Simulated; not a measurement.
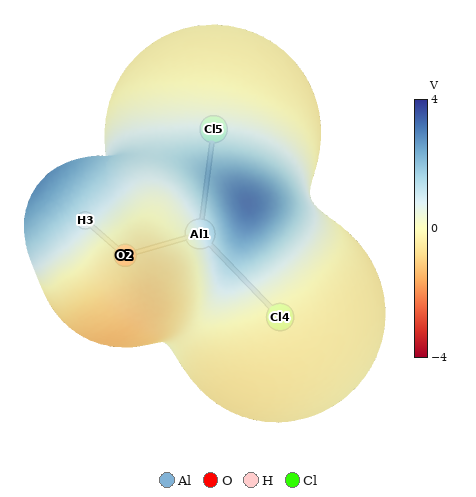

*AlCl2HO. The molecular electrostatic potential painted on the density surface at 0.002 e/bohr³, seen at a tilt; red is negative and blue positive.*

Level of theory: RKS PBE-D4/def2-SVP.

```json
{"atom": "Al", "x (Å)": "-0.0423", "y (Å)": "-0.0332", "z (Å)": "-0.0367"}
{"atom": "O", "x (Å)": "-0.0188", "y (Å)": "-0.1305", "z (Å)": "1.6635"}
{"atom": "H", "x (Å)": "-0.8263", "y (Å)": "-0.1708", "z (Å)": "2.2002"}
{"atom": "Cl", "x (Å)": "1.8059", "y (Å)": "0.0354", "z (Å)": "-1.0160"}
{"atom": "Cl", "x (Å)": "-1.8281", "y (Å)": "0.0176", "z (Å)": "-1.1440"}
```

### Describe the electrostatic potential map.

The most negative region (about −1.3 V) lies over O2, the most positive (about +3.2 V) over Al1. O2 is a likely acceptor of a hydrogen bond.

Run time: the PBE-D4/def2-SVP relaxation behind this (5 atoms in its input) took 7.2 s of wall time on one thread of Intel Xeon 6975P-C (Granite Rapids), with a peak memory of 0.16 GiB. The host was shared with other jobs. The program was a development build.
